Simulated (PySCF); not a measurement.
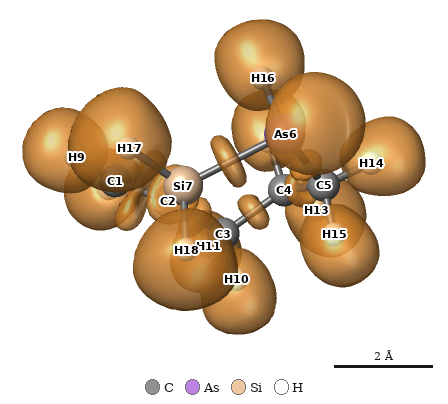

C$_{5}$H$_{11}$AsSi (SMILES C=C1CCC[AsH][SiH2]1). Isosurface of the ELF at 0.85 (orange), seen from one side. Core shells and regions of very low density are left out.

Geometry: GFN2-xTB.

Theory: PySCF, CAM-B3LYP/def2-SVPD, SCF density, gas phase.

```yaml
atoms:
  - { symbol: C, position_ang: [1.9623, -0.8989, 1.0902] }
  - { symbol: C, position_ang: [1.1406, -0.4253, 0.1644] }
  - { symbol: C, position_ang: [-0.0360, -1.2273, -0.3125] }
  - { symbol: C, position_ang: [-1.3699, -0.6414, 0.1693] }
  - { symbol: C, position_ang: [-1.8310, 0.6046, -0.5820] }
  - { symbol: As, position_ang: [-0.8308, 2.2964, -0.2531] }
  - { symbol: Si, position_ang: [1.2631, 1.3157, -0.5537] }
  - { symbol: H, position_ang: [1.8433, -1.8850, 1.5180] }
  - { symbol: H, position_ang: [2.7976, -0.3236, 1.4538] }
  - { symbol: H, position_ang: [-0.0383, -1.2640, -1.4065] }
  - { symbol: H, position_ang: [0.0461, -2.2534, 0.0589] }
  - { symbol: H, position_ang: [-1.2911, -0.4193, 1.2391] }
  - { symbol: H, position_ang: [-2.1373, -1.4146, 0.0548] }
  - { symbol: H, position_ang: [-2.8809, 0.7940, -0.3267] }
  - { symbol: H, position_ang: [-1.8054, 0.4154, -1.6613] }
  - { symbol: H, position_ang: [-0.7698, 2.1087, 1.2447] }
  - { symbol: H, position_ang: [2.3738, 2.0314, 0.0871] }
  - { symbol: H, position_ang: [1.5548, 1.1928, -1.9963] }
```

### Identify the bonds, lone pairs and shells in this picture.

At this value the surface marks out one region between bonded As–C atoms (shared pairs), one region between bonded As–Si atoms (shared pairs), four regions between bonded C–C atoms (shared pairs), one region between bonded C–Si atoms (shared pairs), eleven regions around hydrogen nuclei and one lobe on As, pointing away from the bonds (lone pairs).

Values along some short contacts:
C–C (1.33 Å): the ELF peaks at about 0.90 between the atoms (a multiple bond). C–Si (1.89 Å): the ELF peaks at about 1 between the atoms (a covalent bond).

The TDDFT CAM-B3LYP/def2-SVPD run behind this (18 atoms in its input) took 2.7 min of wall time on one thread of Arm Neoverse N1, with a peak memory of 1.2 GiB. The host was shared, so the time is rough.
